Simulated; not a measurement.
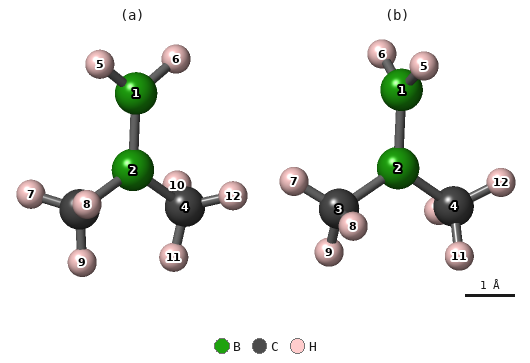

The structure of C2H8B2 before (left) and after (right) a relaxation, at one scale.

The picture is a ball-and-stick view, seen from a free direction.

The run was meant to prepare an end point of a later path (torsion) calculation, from a guessed geometry; whether the relaxed structure still is that end point isn't judged here.

These are results of RKS r2SCAN-D4/STO-3G, not measurements. (no spin polarisation; force threshold 0.015 eV/Å; at most 40 steps)

**What changed between the two?**

The largest moves after the best rigid fit, 1.25 Å, are those of H5 and H6. By element the largest moves are H 1.25 Å, C 0.21 Å, B 0.07 Å. Some distances before and after: C3–H8 1.166 → 1.104 Å, B1–H6 1.230 → 1.177 Å, B1–B2 1.596 → 1.630 Å, C4–H12 1.071 → 1.097 Å. Among the angles between lasting bonds that change: H11–C4–H12 115.2° → 108.9°, B2–C4–H12 110.3° → 114.8°, B2–C3–H8 109.8° → 106.9°. Among other motions, groups turn about B1–B2 by about 85°, B2–C4 by about 35°, B2–C3 by about 30°. After 11 geometry steps the energy has fallen by 108.2 kJ/mol. Largest force component: 3.4 eV/Å at the start, 0.0058 eV/Å at the end. The run took roughly 22 core-seconds on a shared host.

Limits of the set-up: STO-3G is a minimal basis, so the numbers are rough.
